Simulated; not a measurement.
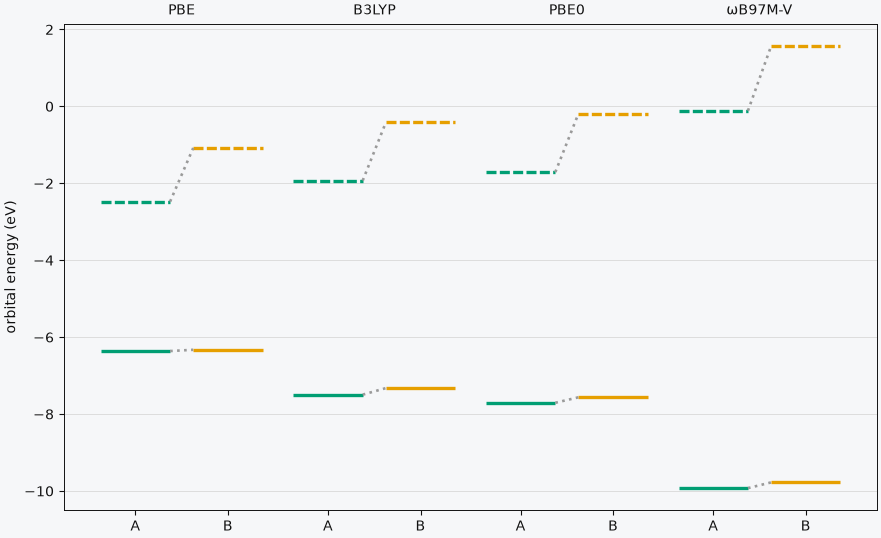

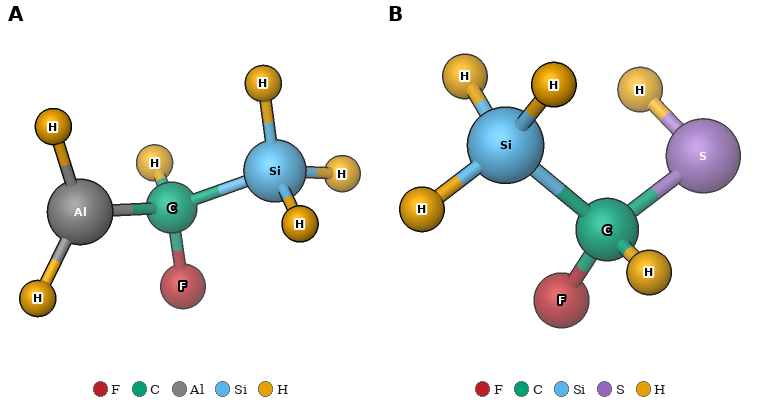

One change: A, CH₆AlFSi (SMILES F[C@@H]([AlH2])[SiH3]), becomes B, CH₅FSSi (SMILES F[C@H]([SiH3])S). AlH₂ on C is replaced by SH. HOMO (solid) and LUMO (dashed) computed in def2-TZVPP at PBE0-D4/def2-TZVP geometries, both minima by their frequencies, gas phase. Empty levels above zero depend strongly on the basis.

### What does the change do to HOMO and LUMO?

PBE: the HOMO rises by 0.03 eV, the LUMO rises by 1.39 eV, and the separation goes from 3.89 to 5.25 eV. B3LYP: the HOMO rises by 0.17 eV, the LUMO rises by 1.51 eV, and the separation goes from 5.57 to 6.91 eV. PBE0: the HOMO rises by 0.14 eV, the LUMO rises by 1.52 eV, and the separation goes from 6.00 to 7.38 eV. ωB97M-V: the HOMO rises by 0.15 eV, the LUMO rises by 1.68 eV, and the separation goes from 9.81 to 11.34 eV.

### Do the functionals agree on the effect?

They agree on the direction for both levels; the HOMO shift lies between 0.03 and 0.17 eV and the LUMO shift between 1.39 and 1.68 eV, while the separations themselves differ by up to 6.1 eV between functionals.
